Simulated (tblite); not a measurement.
## Single-point calculation, with input and output: C$_{3}$H$_{7}$BrGe

C$_{3}$H$_{7}$BrGe, SMILES C=[CH][GeH2][CH2]Br, computed with IPEA1-xTB, R-SCC, GB solvent (tblite 0.8.0).

The geometry comes from this level: GFN2-xTB.

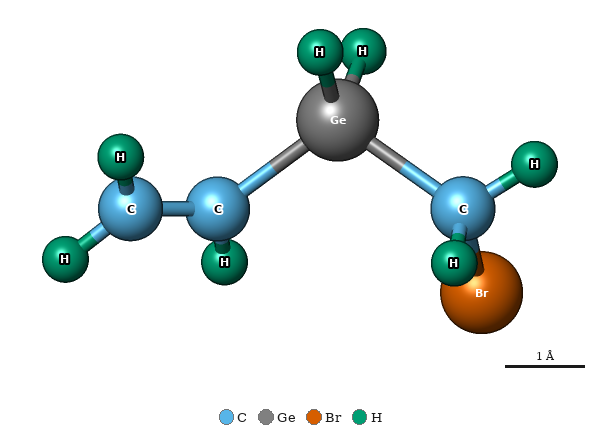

**Figure 1.** The input geometry (ball-and-stick view, seen at a tilt). Sticks mark near contacts. Bond lengths as drawn: Br–C 1.95 Å, C–C 1.32 Å, C–Ge 1.95 to 1.99 Å, C–H 1.08 to 1.09 Å and Ge–H 1.50 to 1.51 Å.

Results in brief:

- outcome: converged
- total energy: −17.264490 hartree
- largest force: 1.222 eV/Å
- dipole moment: 2.35 D
- hardware: 1 thread of Intel Xeon @ 2.50GHz (Skylake/Cascade Lake), 189 GiB of memory available, shared host
- wall time: 0.9 s
- peak memory: 0.067 GiB

Settings chosen away from the usual ones: mixer_damping.

Input file (script.py):
```python
# IPEA1-xTB single point with ASE
import json
import numpy as np
from ase import Atoms
from tblite.ase import TBLite
from ase.units import kcal, mol as mol_
from ase.units import Debye

mol = Atoms(
    symbols=["C", "C", "Ge", "C", "Br", "H", "H", "H", "H", "H", "H", "H"],
    positions=[
        [-1.174700, 1.341440, 1.492100],
        [-0.962280, 0.785770, 0.309750],
        [0.798480, 0.312650, -0.376620],
        [0.844550, -1.631400, -0.786890],
        [-0.567850, -1.966890, -2.083730],
        [-0.359360, 1.578110, 2.158640],
        [-2.164700, 1.586210, 1.846150],
        [-1.806370, 0.562140, -0.332150],
        [1.096680, 1.019310, -1.669340],
        [1.886360, 0.631770, 0.615440],
        [0.634960, -2.262480, 0.073870],
        [1.774240, -1.956640, -1.247210],
    ],
)
start = mol.get_positions()

mol.calc = TBLite(
    method="IPEA1-xTB",
    max_iterations=100,
    mixer_damping=0.6,
    solvation=("gb", 24.5, "still"),
)
print(f"Energy: {mol.get_potential_energy() / (kcal / mol_):.6f} kcal/mol")
print(f"Dipole: {np.linalg.norm(mol.get_dipole_moment()) / Debye:.4f} D")
print("Charges:", np.round(mol.get_charges(), 4))
json.dump(dict(energy=mol.get_potential_energy(), forces=mol.get_forces().tolist(), dipole=mol.get_dipole_moment().tolist(), charges=mol.get_charges().tolist(),
               symbols=mol.get_chemical_symbols(), start=start.tolist(), final=mol.positions.tolist()), open("results.json", "w"))
```

Launch command:
```bash
python script.py
```

The program's output:
```
------------------------------------------------------------
  cycle        total energy    energy error   density error
------------------------------------------------------------
      1     -17.24541237514  -1.7495510E+01   4.3736893E-01
      2     -17.18456529832   6.0847077E-02   2.0811768E-01
      3     -16.51963719415   6.6492810E-01   3.4223505E-01
      4     -17.25502264379  -7.3538545E-01   4.0046206E-02
      5     -17.26352414910  -8.5015053E-03   1.7394847E-02
      6     -17.26366075007  -1.3660097E-04   1.4220306E-02
      7     -17.26387257043  -2.1182037E-04   1.1313934E-02
      8     -17.26444616803  -5.7359760E-04   2.8958381E-03
      9     -17.26448613471  -3.9966676E-05   8.9588732E-04
     10     -17.26449027485  -4.1401393E-06   1.0385882E-04
     11     -17.26449032165  -4.6796810E-08   3.3594909E-05
     12     -17.26449032532  -3.6770977E-09   3.2652069E-06
------------------------------------------------------------

 total:                                   0.023 sec
Energy: -10833.631241 kcal/mol
Dipole: 2.3519 D
Charges: [-0.0139 -0.0069 -0.3849  0.0092 -0.0077  0.0675  0.0674  0.075   0.0211
  0.0184  0.0778  0.077 ]
```

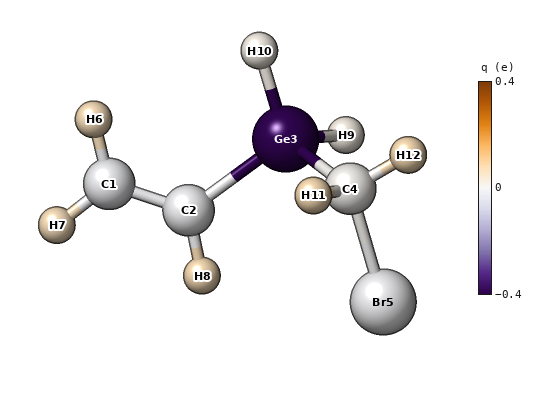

**Figure 2.** Mulliken charges, as the colour of each atom (ball-and-stick view, seen at a tilt; atoms are numbered from 1 in the order of the input). By element: C −0.01 to +0.01, Ge −0.38, Br −0.01 and H +0.02 to +0.08 e.
